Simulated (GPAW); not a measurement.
# Rh chain with two Na atoms in line: current against bias, fitted and tested on a withheld row

System: Rh chain with two Na atoms in line, 16 Rh and 2 Na in the cell. Cell as run: a = 9.000, b = 9.000, c = 43.157 Å, angles 90.0, 90.0, 90.0°, 18 atoms. From the study “Geometry or basis: what sets the conductance of a Rh chain with two Na atoms in line”.

Method: GPAW LCAO, PAW setups; relaxation of the junction within the symmetry of its start, lead ends held; GPAW LCAO, PAW setups; Landauer transmission from Green's functions with principal layers (ASE), zero bias (GPAW 26.7.0). Settings shared by all rows: DZP basis, PBE, grid spacing 0.2 Å, smearing width 0.1 eV, energies (-2, 2, 0.025) eV, broadening 0.0001 eV, 1×1×2 SCF mesh, 10 k-points along the leads, period 11.5 Å, temperature 300 K. The leads kept an estimated spacing and the cell its length, so the junction may be under some tension or compression. The geometry comes from the orbital basis, which tends to overbind, and kept the symmetry of the start, so a structure of lower symmetry may lie lower. The run had no spin polarisation, so a magnetic state, which chains and small molecules with open shells often have, wasn't tested. The currents use the zero-bias T(E) throughout, which holds only while the bias is small against the distance to the nearest feature.

Current through one cell, from the zero-bias transmission. not self-consistent under bias; the bias window is split evenly.

Results; the value marked ? is withheld:

| bias (V) | current (μA) |
| --- | --- |
| 0.1 | 7.4 |
| 0.2 | 14.8 |
| 0.5 | ? |
| 1 | 66.5 |
| 1.5 | 89.8 |
| 2 | 109.3 |

**Question.** Fit the rows given and predict the current at bias = 0.5 V.

**Law.** With a transmission fixed at zero bias and a window split evenly, the current is odd in the bias: the first term is the conductance and the next ones follow the change of the transmission across the window. In symbols, I = c1 V + c3 V³ + c5 V⁵, with current in μA.

**Fit.** Least squares on 5 rows gives c1 = 73.739, c3 = -7.9786 and c5 = 0.80175.

| bias (V) | computed | fit | computed − fit |
| --- | --- | --- | --- |
| 0.1 | 7.4 | 7.37 | 0.03 |
| 0.2 | 14.8 | 14.68 | 0.12 |
| 1 | 66.5 | 66.56 | -0.06 |
| 1.5 | 89.8 | 89.77 | 0.03 |
| 2 | 109.3 | 109.31 | -0.01 |

In this fit the linear term is a conductance of 0.952 G₀ (G₀ = 77.48 μS).

**Prediction.** At bias = 0.5 V the law predicts 35.90 μA. The computed value is 36.1 μA, 0.20 above the prediction (0.6 % of it). The row lies between fitted rows, so this is an interpolation. The miss is 3.3 times the rms residual of the fit, 0.06.

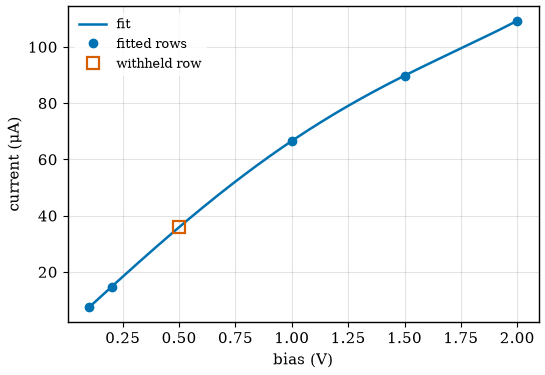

The rows, the fitted law and the withheld row.

Cost of the run (GPAW, transmission, PBE, LCAO, NaRh8, 18 atoms, k-mesh 1×1×2, basis dzp, transverse mesh 1×1): 5.6 min of wall time on 1 thread of Arm Neoverse V1, shared host.

[Hosts, paths, dates, database ids (printed as entryN), source tags and the programs' standing remarks are cut or masked in the printed files.]
